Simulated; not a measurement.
# The 1T-ZrS2 monolayer between two gates

Aim: charge, voltage and capacitance of the 1T-ZrS2 monolayer in a field-effect set-up.

Program: an electronic-structure code. Level of theory: plane-wave DFT, PBE-D3(BJ), built-in PAW (set soft_1); PAW set soft_1. Results are calculated unless marked as measured.

## Step 1: The structure

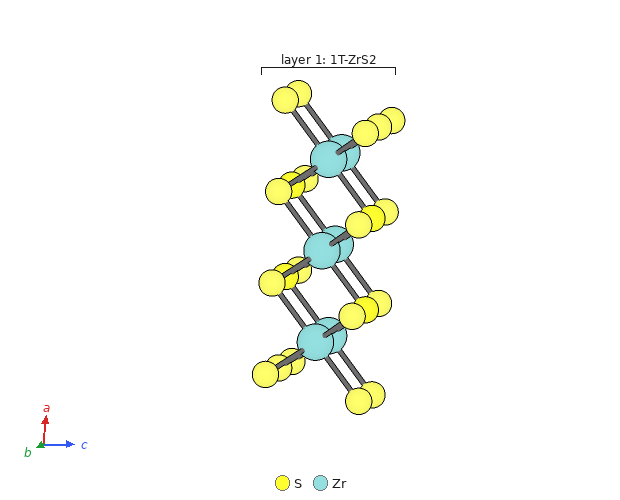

The cell as given, from the side, with the c axis across the page (sulfur yellow, zirconium light teal). 2×1×1 cells are drawn. Some periodic images of atoms are drawn too.

The cell holds 3 atoms: 2 S and 1 Zr. Cell: a = 3.680 Å, b = 3.680 Å, c = 37.351 Å, α = 90.0°, β = 90.0°, γ = 120.0°. Vacuum lies along c.

## Step 2: Relaxing the slab

The starting cell is a guess, so the in-plane lattice and the atoms are relaxed first, with the slab cut off from its images along the normal.

input.yaml

```yaml
crystal:
  lattice:
    - [3.68, 0.0, 0.0]
    - [-1.84, 3.1869734859, 0.0]
    - [0.0, 0.0, 37.3508041319]
  atoms:
    - { symbol: S, position: [0.6666666667, 0.3333333333, 0.4578214686] }
    - { symbol: Zr, position: [0.0, 0.0, 0.5] }
    - { symbol: S, position: [0.3333333333, 0.6666666667, 0.5421785314] }
  periodic: [true, true, false]
kpoints:
  mp_grid: { grid: [12, 12, 1] }
hamiltonian:
  xc: pbe
  dispersion: d3bj
  pseudopotentials: { kind: paw, paw: { folder: soft_1 } }
scf:
  occupations: { method: fermi_dirac, width: 0.05 }
  convergence: { dr2_threshold: 1.0e-09 }
relax:
  f_tol: 0.004
  max_steps: 90
  cell: {}
output:
  write_potential: true
  write_density: true
  volumetric_format: npy
```

On the command line:

```sh
dft run input.yaml --threads 4 --pin off --max-ram 8192MiB --backend cpu --events-out ev --progress --plain --runs-dir out
```

Numbers of over 12 decimals in the logs are rounded to 6 here.

What it wrote:

```text
Warning: relax.cell: scf.convergence.dr2_threshold = 1e-9 eV is looser than the 1.73466907448e-10 eV advised for a relaxation that steers and ends on the stress (1e-10 eV for each atom of the cell: 3, times the square of relax.cell.stress_2d_tol = 0.05 N/m over 13.2 Å (the atoms' height at the walk's start and 5 Å past either face), 3.802e-2 GPa, over a crystal's default 0.05). What an SCF threshold leaves in a stress goes as its square root, and in the free energy as the threshold itself, and one threshold admits the most on a small cell: [figures from the program's tests cut] Set scf.convergence.dr2_threshold to 1.73466907448e-10 eV or tighter. [rest of the remark cut]
Engine: dft, aarch64-unknown-linux-gnu
Pseudopotentials: kind: paw
Pseudopotential: S, paw, valence charge 6, recommended cutoff 420 eV (normal), soft_1/S.paw
Pseudopotential: Zr, paw, valence charge 12, recommended cutoff 420 eV (normal), soft_1/Zr.paw
Functional definition: PBE
  parameter kappa = 0.804
  parameter beta = 0.066725
  exchange = pbe_x(kappa = kappa, mu = beta*pi^2/3)
  correlation = pbe_c(beta = beta)
Crystal: 3 atoms, lattice volume = 438.053 Å³
Basis set: ecut = 420 eV, 8561 PW (Γ), exchange–correlation on 50×50×500 points (8 copies of the dense FFT grid, shifted against one another)
Bands: 16, of which v1, the nominal top of the filled ones, is band 12 counted from 1 (11 counted from 0)
Symmetry: 12 space group operations
Space group: P-3m1 (ITA 164), of the structure as read, at distance tolerance 7.6e-5 Å
k-points: 19 of 144
Non-local potential: S, projectors of the file, l = 0: 2, l = 1: 2, l = 2: 1
Non-local potential: Zr, projectors of the file, l = 0: 3, l = 1: 2, l = 2: 2, l = 3: 1
PAW form: soft (Blöchl's): semilocal exchange-correlation on the pseudo side does not see the compensation charge
PAW one-centre angular grid: S, 110 points (default); XC on 64 Gauss nodes
PAW one-centre angular grid: Zr, 590 points (default); XC on 64 Gauss nodes
Initial density: superposition of atomic densities (neutral atoms: chi_scale 0, normalization atom)
Initial wavefunctions: pseudopotential atomic-orbital guess
Functional: x = pbe(κ = 0.804, μ = 0.219515), c = pbe(β = 0.066725)
SCF iter   1: F=—  HF=-5994.068073 eV  |F-HF|=—  |Δ(HF+E_count)|=         —  Δρ=2.02e-2  dr2=3.17e0  ethr=3.10e-3  ⟨swp⟩=16.5  Hψ=3135  notcnv=0
preconditioner: auto → Resta (q_TF=auto, 1.681 Å⁻¹)  ε∞=1.7  [insulator: Δε(μ)=1.760 eV  Ē_g=8.261 eV  σ=0.050 eV  W_gap=1.00  n_scr=18 (ndim 8)  ℏωp=7.1 eV  f_vac=0.800  D(μ)=0.00/eV (n_scr^D=0)  ε∞_Penn≈1.7  vacuum switching on, ρ_ref=4.9e-3 e/Å³]
SCF iter   2: F=—  HF=-5993.403130 eV  |F-HF|=—  |Δ(HF+E_count)|=   6.65e-1  Δρ=1.07e-2  dr2=1.30e0  ethr=3.10e-3  ⟨swp⟩=5.2  Hψ=1027  notcnv=0
SCF iter   3: F=—  HF=-5993.229956 eV  |F-HF|=—  |Δ(HF+E_count)|=   1.73e-1  Δρ=5.63e-3  dr2=1.92e-1  ethr=3.10e-3  ⟨swp⟩=4.3  Hψ=741  notcnv=0
SCF iter   4: F=—  HF=-5993.209708 eV  |F-HF|=—  |Δ(HF+E_count)|=   2.02e-2  Δρ=2.46e-3  dr2=2.52e-2  ethr=8.01e-4  ⟨swp⟩=2.1  Hψ=545  notcnv=0
SCF iter   5: F=—  HF=-5993.212078 eV  |F-HF|=—  |Δ(HF+E_count)|=   2.37e-3  Δρ=5.65e-4  dr2=1.36e-3  ethr=1.05e-4  ⟨swp⟩=3.1  Hψ=648  notcnv=0
SCF iter   6: F=—  HF=-5993.212142 eV  |F-HF|=—  |Δ(HF+E_count)|=   6.41e-5  Δρ=1.06e-4  dr2=8.74e-5  ethr=5.66e-6  ⟨swp⟩=3.1  Hψ=604  notcnv=0
SCF iter   7: F=—  HF=-5993.212105 eV  |F-HF|=—  |Δ(HF+E_count)|=   3.63e-5  Δρ=2.27e-5  dr2=2.83e-6  ethr=3.64e-7  ⟨swp⟩=3.2  Hψ=597  notcnv=0
SCF iter   8: F=—  HF=-5993.212106 eV  |F-HF|=—  |Δ(HF+E_count)|=   4.52e-7  Δρ=9.06e-6  dr2=4.18e-7  ethr=1.18e-8  ⟨swp⟩=3.3  Hψ=692  notcnv=0
SCF iter   9: F=—  HF=-5993.212077 eV  |F-HF|=—  |Δ(HF+E_count)|=   2.85e-5  Δρ=2.06e-6  dr2=2.05e-8  ethr=1.74e-9  ⟨swp⟩=2.9  Hψ=525  notcnv=0
SCF iter  10: F=-5993.212077 eV  HF=-5993.212077 eV  |F-HF|=1.16e-10  |Δ(HF+E_count)|=   2.54e-9  Δρ=3.56e-7  dr2=5.81e-10  ethr=4.17e-12  ⟨swp⟩=11.4  Hψ=2944  notcnv=0
SCF 1 converged in 10 iterations: F = -5993.212077 eV  dr2 = 5.81e-10
  greatest PAW one-centre occupation: 0.996 electrons in one spin orbital (limit 2), on the Zr atom at site 1 (counted from 0), in its partial waves of l = 0
relax step   1: F+E_penalty+E_count = -5993.21207732 eV  Δ(F+E_penalty+E_count) = +0.000e0 eV  max|allowed force component| = 1.356e0 eV/Å  Δτ_max = 0.0000 Å  P = -3.593 N/m  Ω = 438.053 Å³  fix = [c, alpha, beta]  reactions: c +0.000 N/m  (10 SCF iters, accepted)
Crystal: 3 atoms, lattice volume = 434.459 Å³
Basis set: ecut = 420 eV, 8441 PW (Γ), exchange–correlation on 50×50×500 points (8 copies of the dense FFT grid, shifted against one another)
Initial density: handed on by an earlier stage of this run
Initial wavefunctions: those handed on with the density
iter 1 solved again at ethr=1.17e-3 eV; its pass at ethr=3.10e-3 eV (dr2=2.80e-1 eV) is discarded
SCF iter   1: F=—  HF=-5993.413814 eV  |F-HF|=—  |Δ(HF+E_count)|=         —  Δρ=4.48e-3  dr2=3.37e-1  ethr=1.17e-3  ⟨swp⟩=2.0  Hψ=3402  notcnv=0
preconditioner: auto → Resta (q_TF=auto, 1.684 Å⁻¹)  ε∞=1.8  [insulator: Δε(μ)=1.262 eV  Ē_g=7.770 eV  σ=0.050 eV  W_gap=1.00  n_scr=20 (ndim 8)  ℏωp=7.1 eV  f_vac=0.820  D(μ)=0.00/eV (n_scr^D=0)  ε∞_Penn≈1.8  vacuum switching on, ρ_ref=4.4e-3 e/Å³]
SCF iter   2: F=—  HF=-5993.362104 eV  |F-HF|=—  |Δ(HF+E_count)|=   5.17e-2  Δρ=2.94e-3  dr2=9.80e-2  ethr=1.17e-3  ⟨swp⟩=3.6  Hψ=643  notcnv=0
SCF iter   3: F=—  HF=-5993.340965 eV  |F-HF|=—  |Δ(HF+E_count)|=   2.11e-2  Δρ=8.99e-4  dr2=3.37e-3  ethr=4.08e-4  ⟨swp⟩=4.4  Hψ=786  notcnv=0
SCF iter   4: F=—  HF=-5993.340782 eV  |F-HF|=—  |Δ(HF+E_count)|=   1.84e-4  Δρ=2.96e-4  dr2=3.26e-4  ethr=1.40e-5  ⟨swp⟩=3.4  Hψ=671  notcnv=0
SCF iter   5: F=—  HF=-5993.340779 eV  |F-HF|=—  |Δ(HF+E_count)|=   2.19e-6  Δρ=6.24e-5  dr2=2.37e-5  ethr=1.36e-6  ⟨swp⟩=3.3  Hψ=628  notcnv=0
SCF iter   6: F=—  HF=-5993.340817 eV  |F-HF|=—  |Δ(HF+E_count)|=   3.76e-5  Δρ=1.36e-5  dr2=9.56e-7  ethr=9.89e-8  ⟨swp⟩=3.7  Hψ=721  notcnv=0
SCF iter   7: F=—  HF=-5993.340788 eV  |F-HF|=—  |Δ(HF+E_count)|=   2.95e-5  Δρ=2.99e-6  dr2=3.86e-8  ethr=3.98e-9  ⟨swp⟩=3.6  Hψ=682  notcnv=0
SCF iter   8: F=—  HF=-5993.340788 eV  |F-HF|=—  |Δ(HF+E_count)|=   2.40e-8  Δρ=3.66e-7  dr2=1.02e-9  ethr=1.61e-10  ⟨swp⟩=3.2  Hψ=566  notcnv=0
SCF iter   9: F=-5993.340788 eV  HF=-5993.340788 eV  |F-HF|=8.73e-11  |Δ(HF+E_count)|=  3.82e-10  Δρ=7.45e-8  dr2=4.46e-11  ethr=4.17e-12  ⟨swp⟩=12.2  Hψ=2421  notcnv=0
SCF 2 converged in 9 iterations: F = -5993.340788 eV  dr2 = 4.46e-11
  greatest PAW one-centre occupation: 0.997 electrons in one spin orbital (limit 2), on the Zr atom at site 1 (counted from 0), in its partial waves of l = 0
relax step   2: F+E_penalty+E_count = -5993.34078761 eV  Δ(F+E_penalty+E_count) = -1.287e-1 eV  max|allowed force component| = 8.182e-1 eV/Å  Δτ_max = 0.1950 Å  P = +1.663 N/m  Ω = 434.459 Å³  energy of the carried Pulay correction = +2.903e-5 eV  fix = [c, alpha, beta]  reactions: c +0.000 N/m  (9 SCF iters, accepted)
Crystal: 3 atoms, lattice volume = 433.833 Å³
Basis set: ecut = 420 eV, 8417 PW (Γ), exchange–correlation on 50×50×500 points (8 copies of the dense FFT grid, shifted against one another)
iter 1 solved again at ethr=2.42e-4 eV; its pass at ethr=3.10e-3 eV (dr2=5.80e-2 eV) is discarded
SCF iter   1: F=—  HF=-5993.409219 eV  |F-HF|=—  |Δ(HF+E_count)|=         —  Δρ=1.80e-3  dr2=5.44e-2  ethr=2.42e-4  ⟨swp⟩=2.4  Hψ=3033  notcnv=0
preconditioner: auto → Resta (q_TF=auto, 1.684 Å⁻¹)  ε∞=1.8  [insulator: Δε(μ)=1.196 eV  Ē_g=7.796 eV  σ=0.050 eV  W_gap=1.00  n_scr=20 (ndim 8)  ℏωp=7.1 eV  f_vac=0.813  D(μ)=0.00/eV (n_scr^D=0)  ε∞_Penn≈1.8  vacuum switching on, ρ_ref=4.4e-3 e/Å³]
SCF iter   2: F=—  HF=-5993.402450 eV  |F-HF|=—  |Δ(HF+E_count)|=   6.77e-3  Δρ=1.31e-3  dr2=2.22e-2  ethr=2.27e-4  ⟨swp⟩=4.0  Hψ=680  notcnv=0
SCF iter   3: F=—  HF=-5993.398264 eV  |F-HF|=—  |Δ(HF+E_count)|=   4.19e-3  Δρ=3.83e-4  dr2=6.33e-4  ethr=9.26e-5  ⟨swp⟩=3.1  Hψ=601  notcnv=0
SCF iter   4: F=—  HF=-5993.398202 eV  |F-HF|=—  |Δ(HF+E_count)|=   6.20e-5  Δρ=1.16e-4  dr2=4.59e-5  ethr=2.64e-6  ⟨swp⟩=3.5  Hψ=655  notcnv=0
SCF iter   5: F=—  HF=-5993.398217 eV  |F-HF|=—  |Δ(HF+E_count)|=   1.56e-5  Δρ=2.81e-5  dr2=2.84e-6  ethr=1.91e-7  ⟨swp⟩=2.4  Hψ=502  notcnv=0
SCF iter   6: F=—  HF=-5993.398218 eV  |F-HF|=—  |Δ(HF+E_count)|=   7.36e-7  Δρ=5.31e-6  dr2=1.57e-7  ethr=1.18e-8  ⟨swp⟩=3.1  Hψ=643  notcnv=0
SCF iter   7: F=—  HF=-5993.398189 eV  |F-HF|=—  |Δ(HF+E_count)|=   2.94e-5  Δρ=1.08e-6  dr2=4.10e-9  ethr=6.55e-10  ⟨swp⟩=3.4  Hψ=647  notcnv=0
SCF iter   8: F=—  HF=-5993.398189 eV  |F-HF|=—  |Δ(HF+E_count)|=  4.50e-10  Δρ=4.42e-7  dr2=1.07e-9  ethr=4.17e-12  ⟨swp⟩=13.3  Hψ=2649  notcnv=0
SCF iter   9: F=-5993.398189 eV  HF=-5993.398189 eV  |F-HF|=1.82e-11  |Δ(HF+E_count)|=  2.26e-10  Δρ=1.10e-7  dr2=6.39e-11  ethr=4.17e-12  ⟨swp⟩=10.1  Hψ=2014  notcnv=0
SCF 3 converged in 9 iterations: F = -5993.398189 eV  dr2 = 6.39e-11
relax step   3: F+E_penalty+E_count = -5993.39818851 eV  Δ(F+E_penalty+E_count) = -5.740e-2 eV  max|allowed force component| = 5.567e-2 eV/Å  Δτ_max = 0.0769 Å  P = -0.477 N/m  Ω = 433.833 Å³  energy of the carried Pulay correction = +3.412e-5 eV  fix = [c, alpha, beta]  reactions: c -0.000 N/m  (9 SCF iters, accepted)
[...]
relax step   4: F+E_penalty+E_count = -5993.39932108 eV  Δ(F+E_penalty+E_count) = -1.133e-3 eV  max|allowed force component| = 5.818e-3 eV/Å  Δτ_max = 0.0002 Å  P = -0.131 N/m  Ω = 431.663 Å³  energy of the carried Pulay correction = +5.179e-5 eV  fix = [c, alpha, beta]  reactions: c -0.000 N/m  (6 SCF iters, accepted)
[...]
relax step   5: F+E_penalty+E_count = -5993.39944076 eV  Δ(F+E_penalty+E_count) = -1.197e-4 eV  max|allowed force component| = 8.547e-4 eV/Å  Δτ_max = 0.0016 Å  P = +0.002 N/m  Ω = 430.571 Å³  energy of the carried Pulay correction = +6.072e-5 eV  fix = [c, alpha, beta]  reactions: c +0.000 N/m  (6 SCF iters, accepted)
Initial wavefunctions: pseudopotential atomic-orbital guess (no wavefunctions were taken with the density)
iter 1 solved again at ethr=4.54e-7 eV; its pass at ethr=3.10e-3 eV (dr2=1.09e-4 eV) is discarded
SCF iter   1: F=—  HF=-5993.399383 eV  |F-HF|=—  |Δ(HF+E_count)|=         —  Δρ=4.76e-6  dr2=2.33e-8  ethr=4.54e-7  ⟨swp⟩=6.0  Hψ=4602  notcnv=0
eigensolver tolerance schedule: the retry pair's looser diagonalisation over-reported the residual by 4664.97 of it (diagonalisation noise at 2.15 of the residual, at the tolerance the schedule requests for it); recorded, not acted on — ethr = c·dr2/N_el stays at c = 1.0e-1
preconditioner: auto → Resta (q_TF=auto, 1.686 Å⁻¹)  ε∞=1.8  [insulator: Δε(μ)=1.104 eV  Ē_g=7.766 eV  σ=0.050 eV  W_gap=1.00  n_scr=20 (ndim 8)  ℏωp=7.2 eV  f_vac=0.814  D(μ)=0.00/eV (n_scr^D=0)  ε∞_Penn≈1.8  vacuum switching on, ρ_ref=4.4e-3 e/Å³]
SCF iter   2: F=—  HF=-5993.399374 eV  |F-HF|=—  |Δ(HF+E_count)|=   8.94e-6  Δρ=2.57e-6  dr2=2.02e-8  ethr=9.72e-11  ⟨swp⟩=5.8  Hψ=1114  notcnv=0
SCF iter   3: F=—  HF=-5993.399374 eV  |F-HF|=—  |Δ(HF+E_count)|=   1.62e-9  Δρ=1.70e-6  dr2=1.88e-9  ethr=8.41e-11  ⟨swp⟩=2.2  Hψ=416  notcnv=0
SCF iter   4: F=-5993.399374 eV  HF=-5993.399374 eV  |F-HF|=8.38e-10  |Δ(HF+E_count)|=   4.60e-9  Δρ=6.32e-7  dr2=3.04e-10  ethr=4.17e-12  ⟨swp⟩=18.3  Hψ=2976  notcnv=0
SCF 6 converged in 4 iterations: F = -5993.399374 eV  dr2 = 3.04e-10
relax step   6: F+E_penalty+E_count = -5993.39937364 eV  Δ(F+E_penalty+E_count) = +6.712e-5 eV  max|allowed force component| = 8.891e-4 eV/Å  Δτ_max = 0.0000 Å  P = +0.002 N/m  Ω = 430.571 Å³  fix = [c, alpha, beta]  reactions: c +0.000 N/m  stress off target by 2.06e-3 N/m on what of the cell is left free  SCF on the basis re-selected at this cell (its energy is not comparable with the rows above)  (4 SCF iters)
basis re-selected at this cell: Δ(F+E_penalty+E_count) = +6.712e-5 eV, ΔP = +0.001 N/m vs the last step (what re-selecting the basis moved, of the pressure what is left beyond the Pulay correction that the steps carried, after the strain that the cell walked since its last selection, with what the two solves' SCF thresholds leave and, on support functions, any second-order correction that the steps lacked; it is no m [...]
SCF converged after 4 iterations
Free energy (F): -5993.399374 eV
Harris-Foulkes:  -5993.399374 eV  (|F-HF|=8.38e-10)
Internal energy: -5993.399373 eV  (E = F + TS)
E sigma→0 (E₀):  -5993.399373 eV
Entropy (-TS):   -0.000001 eV (-0.000 meV/atom)
Fermi energy:    -5.874565 eV
--- Per-component energies (eV) ---
  E_band       = -485.140271
  E_kinetic    = 526.803559
  E_local      = -37108.463092  (includes V_loc(G=0)·N_el)
  E_nonlocal   = 141.551650
  E_hartree    = 18208.394392
  E_xc         = -333.186845
  E_vxc        = -348.916304  (∫ρ·V_xc dr)
  E_paw        = -4180.362203  (= ΣΔE_a)
  E_vpaw       = -112.904640  (= ΣTr[D̂ρ^β])
  E_aug_tail   = -0.000024  (compensation charges beyond the density's cutoff)
  E_ewald      = 16752.599799
  E_disp       = -0.736610  (pairwise vdW)
  E_smearing   = -0.000001  (= −TS)
  E_closure    = 0.000000  (closes the sum)
  Σ components = -5993.399374   (vs F -5993.399374, Δ=0.00e0)
--- Forces (eV/Å), atoms counted from 1 ---
  atom   1  S      0.00000000     0.00000000    -0.00088907
  atom   2  Zr    -0.00000000     0.00000000     0.00000000
  atom   3  S     -0.00000000    -0.00000000     0.00088907
  max |Σ_I F_I| component: 2.17e-19 eV/Å
--- 2D stress c σ (N/m, compression-positive) ---
        0.002058       0.000000       0.000000
        0.000000       0.002058      -0.000000
        0.000000      -0.000000       0.000000
  P = ½ c Tr σ = 0.0021 N/m
--- Band table (eV; the first three rows and the last of 19) ---
  k-point 0: bands = [... 8 lower, -9.0189, -7.2872, -6.4031, -6.4031, -4.7210, -4.7210, -3.8300, -1.1784]
  k-point 1: bands = [... 8 lower, -8.9759, -7.1153, -6.8755, -6.6085, -4.6525, -4.4703, -3.7290, -1.5370]
  k-point 2: bands = [... 8 lower, -8.8712, -7.8112, -6.9769, -6.8637, -4.7212, -3.9829, -3.4651, -1.9140]
  k-point 18: bands = [... 8 lower, -9.5152, -8.2462, -8.2462, -7.9886, -3.9622, -3.2337, -3.2337, -1.0531]
  the weakly bound empty levels are not read free of the cell's end (no_gap_told)
--- Relaxed structure (5 steps of the walk, 5 accepted, 1 SCFs on fresh bases) ---
  F+E_penalty+E_count = -5993.39937364 eV   max|allowed force component| = 8.891e-4 eV/Å   (the final SCF, on the basis selected at the relaxed cell)
  cell:  # Å, volume = 430.5710 Å³
    - [3.648439, 0, 0]
    - [-1.824220, 3.159641, 0]
    - [0, 0, 37.3508041319]
  atoms:
    - { symbol: S, position: [0.666667, 0.333333, 0.460944] }
    - { symbol: Zr, position: [0, 0, 0.500000] }
    - { symbol: S, position: [0.333333, 0.666667, 0.539056] }
```

The job ended after 23 s (4 threads of Arm Neoverse V1, shared host; peak memory 0.69 GiB).

Step by step:

| step | energy less that of the first step (eV) | largest force component (eV/Å) | volume (Å³) |
| --- | --- | --- | --- |
| 1 | 0.0000 | 1.3559 | 438.05 |
| 2 | -0.1287 | 0.8182 | 434.46 |
| 3 | -0.1861 | 0.0557 | 433.83 |
| 4 | -0.1872 | 0.0058 | 431.66 |
| 5 | -0.1874 | 0.0009 | 430.57 |
| 6* | -0.1873 | 0.0009 | 430.57 |

Relaxation steps marked * repeat the geometry before them on a plane-wave basis chosen anew for their cell, so energy and pressure can jump there.

Forces are held to the 12 operations that the run works with; a distortion that breaks them can't arise in this run.

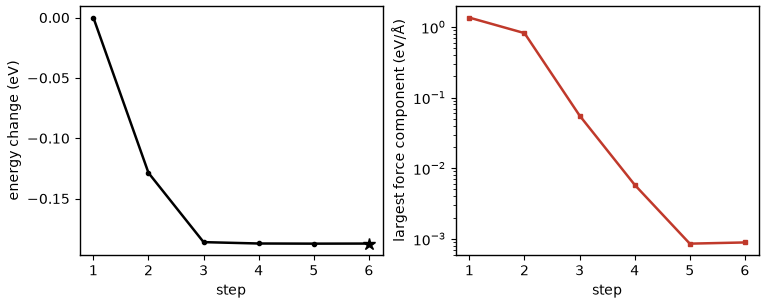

Energy and largest force along the relaxation. Stars mark steps on a basis chosen anew.

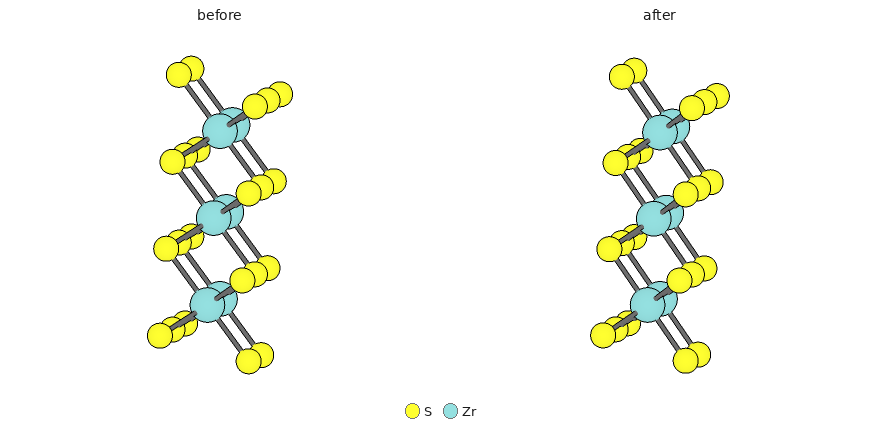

The structure before and after the relaxation, drawn at the same scale.

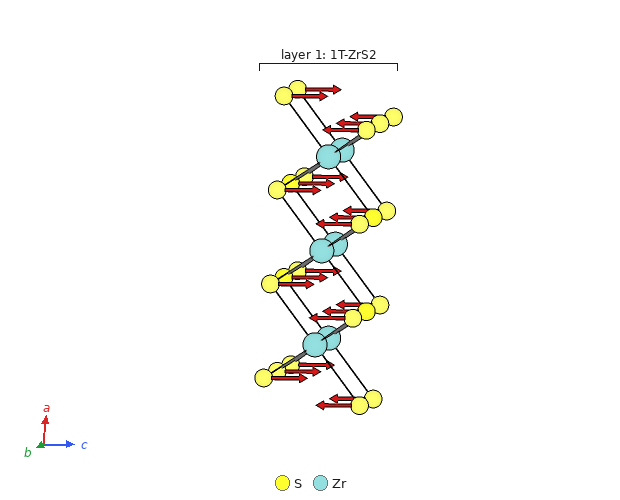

Displacements in the relaxation, exaggerated, measured against the changing cell; the longest in the cell stands for 0.12 Å. 2×1×1 cells are drawn. Some periodic images of atoms are drawn too.

| cell as run | before | after | change |
| --- | --- | --- | --- |
| a (Å) | 3.680 | 3.648 | -0.9 % |
| b (Å) | 3.680 | 3.648 | -0.9 % |

The atoms that moved most (Å, along periodic axes as changes of fractional coordinates times the final cell, across vacuum about the mean position):

| atom | dx | dy | dz | length |
| --- | --- | --- | --- | --- |
| S1 | 0.000 | 0.000 | 0.117 | 0.117 |
| S3 | 0.000 | 0.000 | -0.117 | 0.117 |

Final coordinates:

```xyz
3
Lattice="3.6484 0.0000 0.0000 -1.8242 3.1596 0.0000 0.0000 0.0000 37.3508" Properties=species:S:1:pos:R:3
S     1.8242    1.0532   17.2166
Zr    0.0000    0.0000   18.6754
S     0.0000    2.1064   20.1342
```

The lattice constant a goes from 3.680 to 3.648 Å.

[end of part 1 of 4]

[Logs are printed without paths, hosts, clocks, repeated set-up lines and the standing remarks that a program may print on its own settings, such as how far it seeks lower states.]

[Hosts, paths, dates, database ids (printed as entryN), source tags and the programs' standing remarks are cut or masked in the printed files.]

[Maps of the electrostatic potential energy from the program leave out the sawtooth potential of an applied field or a dipole correction, so their vacuum need not be flat; planar profiles and work functions include it.]
